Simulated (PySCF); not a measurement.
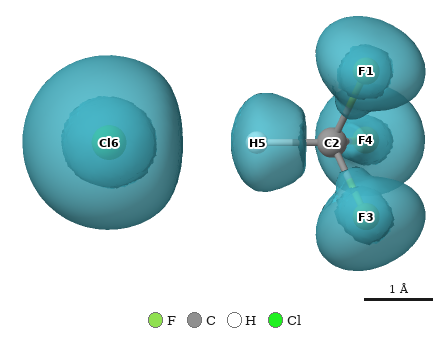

Figure. CHF3···Cl (charge −1). Isosurface of the electron localisation function at 0.75 (cyan), seen from one side. Core shells and regions of very low density are left out.

Geometry: PBE0-D3(BJ)/def2-SVPD.

Method: wB97M-D3(BJ)/def2-TZVPD, SCF density, gas phase in PySCF 2.14.0.

Input file:

```
{"job": {"kind": "inter", "xc": "wB97M-D3(BJ)", "basis": "def2-TZVPD", "pairs": false}, "charge": -1, "multiplicity": 1, "parts": [{"atoms": "0-4", "charge": 0, "multiplicity": 1}, {"atoms": "5-5", "charge": -1, "multiplicity": 1}]}
F      1.138142    -0.568456    -0.501490
C     -0.003545     0.052357    -0.149075
F     -0.800339    -0.883066     0.400964
F     -0.599294     0.449698    -1.289033
H      0.180941     0.905012     0.545325
Cl     0.539473     2.590510     1.904529
```

Launched as:

```sh
OMP_NUM_THREADS=1 python cluster_run.py task.json out
```

### Describe the localisation domains.

The surface consists of one region around a hydrogen nucleus, three regions on F in which the atom's valence shell and bonds are merged and one region wrapped around Cl (its valence shell). Along the contacts the grid gives the following. Cl6···H5 (2.19 Å): the ELF dips to about 0.15 between them. C–F (1.35 Å): the ELF peaks at about 0.85 between the atoms (a shared but strongly polarised pair).

Run time: the PySCF run behind this (6 atoms in its input) needed 76 s on one thread of Arm Neoverse N1, with a peak memory of 0.88 GiB. The host was shared with other jobs.
